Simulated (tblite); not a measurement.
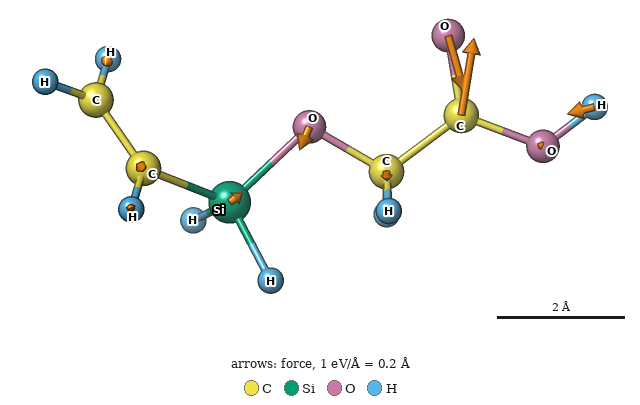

Starting geometry of C₄H₈O₃Si with the computed forces as orange arrows. A ball-and-stick model, seen at a tilt.

Computed with GFN2-xTB geometry optimisation, gas phase (tblite 0.8.0). 

What follows when this structure is relaxed?

Answer. It isn't relaxed: the largest force vector, on a C atom, is 6.26 eV/Å. The final displacements have little in common with the starting forces (cosine between the two patterns 0.20). The energy falls by 128.9 kJ/mol in 152 geometry steps. An H atom moves most after the best rigid fit: 2.19 Å. By element the largest moves are H 2.19 Å, O 1.95 Å, C 1.02 Å, Si 0.44 Å. Among the contacts that change: O–Si 4.337 → 2.714 Å, O–Si 1.732 → 1.639 Å, C–O 1.279 → 1.200 Å, H–O 1.026 → 0.972 Å. Among the angles between lasting bonds that change: Si–O–C 106.4° → 131.9°, C–O–H 121.9° → 110.6°, O–Si–H 105.3° → 94.5°. Among other motions, groups turn about C–O by about 175°, O–Si by about 160°, C–Si by about 125°.

Cost: the GFN2-xTB geometry optimisation behind this (16 atoms in its input) needed 1.2 s of wall time on one thread of Arm Neoverse V1, with a peak memory of 0.18 GiB. The host was shared with other jobs.
